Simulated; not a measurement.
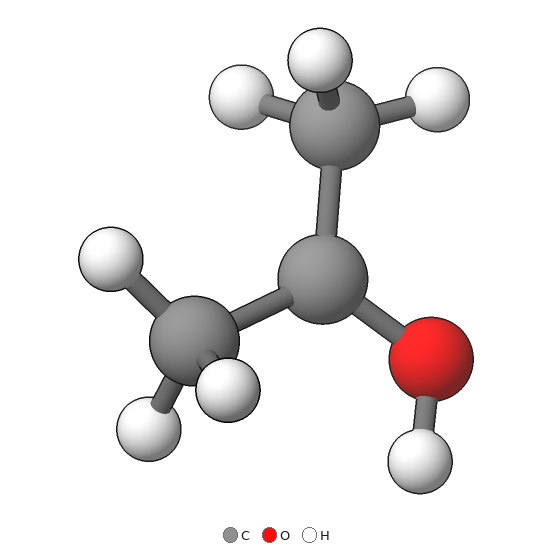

The picture shows the input geometry.

The calculation was set up as follows.

```yaml
crystal:
  periodic: [false, false, false]
  atoms:
    - {symbol: C, position_ang: [-0.409425, 1.164346, -0.683962]}
    - {symbol: C, position_ang: [-0.158242, -0.199036, -0.240050]}
    - {symbol: C, position_ang: [0.606763, -0.519109, 0.971982]}
    - {symbol: O, position_ang: [-0.641333, -1.124330, -0.966220]}
    - {symbol: H, position_ang: [-0.991925, 1.207501, -1.600824]}
    - {symbol: H, position_ang: [-0.910741, 1.705204, 0.129511]}
    - {symbol: H, position_ang: [0.557154, 1.671112, -0.804932]}
    - {symbol: H, position_ang: [0.946383, 0.375344, 1.488138]}
    - {symbol: H, position_ang: [1.473075, -1.136114, 0.702295]}
    - {symbol: H, position_ang: [-0.014437, -1.119019, 1.648508]}
    - {symbol: H, position_ang: [-0.457291, -2.025888, -0.644446]}
basis:
  gaussian: {orbitals: def2-SVP}
total_charge: 1
magnetization: {spin_polarized: true, initial_magnetization: 0}
hamiltonian: {xc: {name: revPBE}}
md: {timestep: 1 fs, n_steps: 30, ensemble: nve, temperature: 1500, initial_velocities: maxwell_boltzmann, seed: 669}
```

Command:

```sh
dft run in.yaml --threads 2 --pin off --events-out ev --progress --plain --max-ram 32768MiB --backend cpu
```

Result (its end):

```
mean field -5258.53828591 eV, -193.2477176417 hartree, gradient 1.8e-5 eV, S^2 0.000000; 1 other end points of the search recorded, 0 dependent functions left out
the calculation of the forces begins
reference -5258.53832568 eV, -193.2477191033 hartree; 16, 16 occupied and 75, 75 virtual orbitals, 1023 factors
md step    30: t =    30.00 fs  T =   756.1 K  F+E_penalty+E_count = -5258.53828591 eV  E_kin = 0.879566 eV  conserved = -5257.65872004 eV  (31 SCF iters)
Total energy: -5258.53832568 eV, -193.2477191033 hartree
Atom 0 at    -0.418156     1.148659    -0.706253 Å, force    -2.745161    -0.130086    -0.057602 eV/Å
Atom 1 at    -0.108330    -0.187766    -0.243422 Å, force     1.160848     1.210379     0.018834 eV/Å
Atom 2 at     0.671326    -0.531748     0.967940 Å, force    -0.058919    -2.389178     0.373679 eV/Å
Atom 3 at    -0.680669    -1.077165    -0.928128 Å, force    -0.883429    -3.055887    -0.671697 eV/Å
Atom 4 at    -0.569167     1.345338    -1.776371 Å, force     0.989980    -0.494823    -0.866271 eV/Å
Atom 5 at    -1.658246     1.126875    -0.687018 Å, force     2.354708     0.815225     1.177566 eV/Å
Atom 6 at     0.236808     1.873020    -0.247040 Å, force    -0.386200     1.162495     0.590857 eV/Å
Atom 7 at     1.412330     0.165714     1.373235 Å, force    -0.332570     0.679711     0.136037 eV/Å
Atom 8 at     1.255417    -1.535591     0.887813 Å, force    -0.790694     1.087868    -0.358303 eV/Å
Atom 9 at    -0.166208    -0.838970     1.686715 Å, force     0.783231     0.623947     0.035536 eV/Å
Atom 10 at    -0.544385    -2.003615    -0.569725 Å, force    -0.091795     0.490350    -0.378636 eV/Å
Dipole moment:     0.010032    -0.203798     0.168859 e Å
```

The run converged.

Time and hardware: the run behind this (11 atoms in its input) took 2 min of wall time on 2 threads (processor not recorded). The program was a development build.
